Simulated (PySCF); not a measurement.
# GeH2F2: geometry relaxation

- system: GeH2F2 (difluorogermane)
- method: PBE0-D3(BJ)/ma-def2-SVP geometry optimisation, gas phase (PySCF 2.14.0)

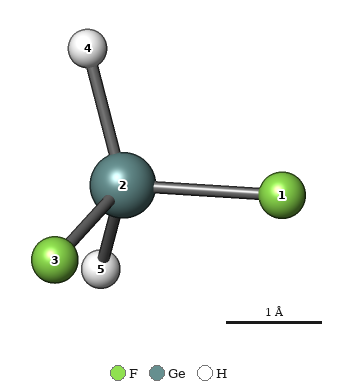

*The starting structure (ball-and-stick view, seen at a tilt; atoms are numbered from 1 in the order of the input). Sticks mark near contacts.*

Bond lengths as drawn: F–Ge 1.72 Å and Ge–H 1.49 Å.

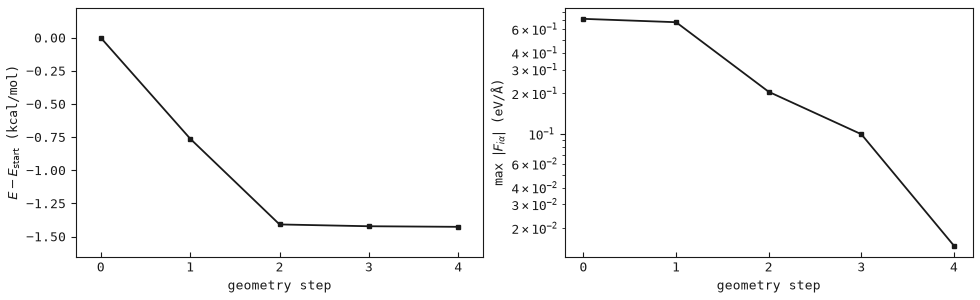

*Progress of the relaxation, step by step (steps are counted from 0).*

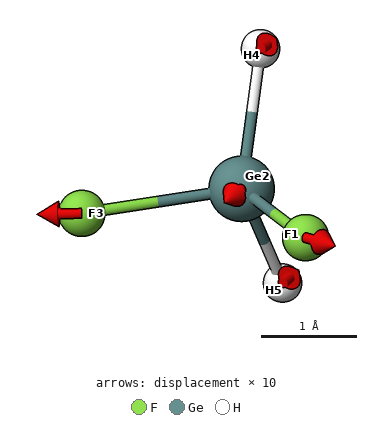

*The starting structure with the displacements as red arrows, magnified 10 times (ball-and-stick view, seen at a tilt). The two geometries are laid on each other by the best rigid fit.*

Over 4 geometry steps the energy falls by 1.43 kcal/mol. Largest force component: 0.72 eV/Å at the start, 0.015 eV/Å at the end. The largest moves after the best rigid fit, 0.049 Å, are those of F1 and F3. By element the largest moves are F 0.049 Å, Ge 0.040 Å, H 0.038 Å. Distances before and after: Ge2–H4 1.490 → 1.526 Å, F1–Ge2 1.721 → 1.742 Å. Among the angles that change: H4–Ge2–H5 125.7° → 120.4°, F1–Ge2–F3 102.0° → 105.1°. (Atoms are counted from 1 in the order of the input.)

The input and output of the run follow.

**Input**
```
{"job": {"xc": "PBE0", "basis": "ma-def2-SVP", "d3": "d3bj", "grid": 1, "kind": "geom"}, "charge": 0, "multiplicity": 1}
F     -1.235479     1.051261    -0.050318
Ge    -0.013168    -0.158427     0.006108
F      1.424430     0.780027    -0.105759
H     -0.041604    -0.736165     1.379514
H     -0.116935    -0.930991    -1.263915
```

The first line tells a small driver script what to run in PySCF; the rest is the geometry in Å.

Launch command:
```bash
OMP_NUM_THREADS=1 python <driver script> task.json out
```

**Log**
```
step   0  E = -2277.09234376  max force = 0.013923
step   1  E = -2277.09355713  max force = 0.013147
step   2  E = -2277.09458806  max force = 0.003999
step   3  E = -2277.09460983  max force = 0.001936
step   4  E = -2277.09461687  max force = 0.000289
optimisation converged
```

**Trajectory as extended XYZ (Å, eV, eV/Å), 5 frames, from step=0 to step=4**
```
5
Properties=species:S:1:pos:R:3:forces:R:3 step=0 energy=-61962.83877
F    -1.2355    1.0513   -0.0503   -0.6440   0.4187  -0.0034
Ge   -0.0132   -0.1584    0.0061    0.0320   0.2944  -0.0336
F     1.4244    0.7800   -0.1058    0.7160   0.2811  -0.0328
H    -0.0416   -0.7362    1.3795   -0.0354  -0.4541   0.5673
H    -0.1169   -0.9310   -1.2639   -0.0687  -0.5401  -0.4976
5
Properties=species:S:1:pos:R:3:forces:R:3 step=1 energy=-61962.87179
F    -1.3148    1.0899   -0.0428    0.6053  -0.4417   0.0152
Ge   -0.0082   -0.1016   -0.0005    0.0333   0.3386  -0.0134
F     1.5109    0.7982   -0.1047   -0.6760  -0.3210   0.0310
H    -0.0475   -0.7892    1.3800    0.0121   0.1927  -0.2222
H    -0.1258   -0.9744   -1.2677    0.0253   0.2314   0.1895
5
Properties=species:S:1:pos:R:3:forces:R:3 step=2 energy=-61962.89984
F    -1.2734    1.0851   -0.0374   -0.0306   0.0547  -0.0009
Ge   -0.0093   -0.1093    0.0004   -0.0194  -0.2057   0.0155
F     1.4775    0.7870   -0.1076    0.0430   0.0381  -0.0037
H    -0.0472   -0.7830    1.3751    0.0038   0.0500  -0.0629
H    -0.1319   -0.9614   -1.2664    0.0033   0.0628   0.0521
5
Properties=species:S:1:pos:R:3:forces:R:3 step=3 energy=-61962.90043
F    -1.2664    1.0898   -0.0319    0.0187  -0.0214   0.0045
Ge   -0.0110   -0.1191    0.0008    0.0111   0.0996  -0.0064
F     1.4799    0.7773   -0.1069   -0.0172  -0.0235   0.0012
H    -0.0478   -0.7814    1.3737   -0.0044  -0.0277   0.0228
H    -0.1390   -0.9501   -1.2713   -0.0082  -0.0270  -0.0221
5
Properties=species:S:1:pos:R:3:forces:R:3 step=4 energy=-61962.90062
F    -1.2614    1.0969   -0.0268    0.0044   0.0005   0.0020
Ge   -0.0112   -0.1160    0.0003    0.0042   0.0148   0.0004
F     1.4839    0.7714   -0.1073   -0.0010  -0.0073   0.0000
H    -0.0497   -0.7871    1.3706   -0.0024  -0.0057   0.0041
H    -0.1458   -0.9481   -1.2724   -0.0051  -0.0024  -0.0064
```

**Summary**

```csv
quantity,value
outcome,converged
total energy,−2277.094617 hartree
dipole moment,3.03 D
point group,C2v
hardware,"1 CPU thread, shared host"
wall time,9.1 s
peak memory,0.32 GiB
```

Hardware used: one thread of Arm Neoverse V1. The machine was shared with other jobs.
